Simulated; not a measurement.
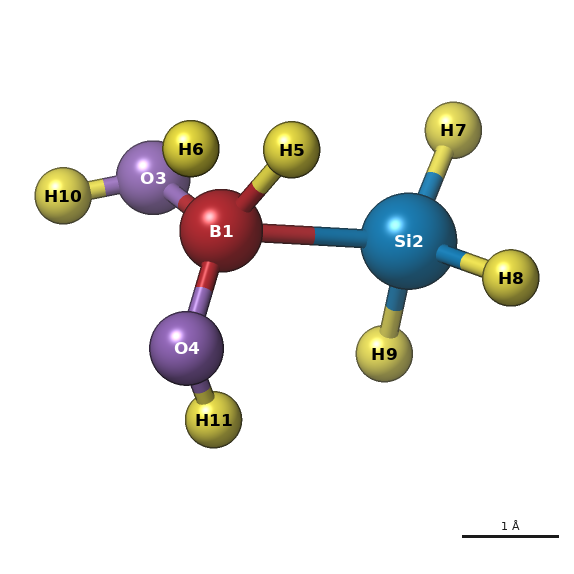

Source: calculation with the program.

Geometry: start.

What are the angles Si2–B1–O3, Si2–B1–O4, Si2–B1–H5, O3–B1–O4, O3–B1–H5, O4–B1–H5, B1–Si2–H7, B1–Si2–H8, B1–Si2–H9, B1–O3–H10, B1–O4–H11?

```
    angle  degrees
Si2–B1–O3    102.7
Si2–B1–O4    110.2
Si2–B1–H5     73.7
 O3–B1–O4    122.6
 O3–B1–H5    117.0
 O4–B1–H5    116.8
B1–Si2–H7    116.5
B1–Si2–H8    116.6
B1–Si2–H9     95.4
B1–O3–H10    110.3
B1–O4–H11    111.1
```

Timing: a run of the PBE0-D4/def2-SVP calculation behind this (11 atoms in its input) took 44 s on 4 threads of Arm Neoverse V2. The host was shared, so the time is rough. The program was a development build.
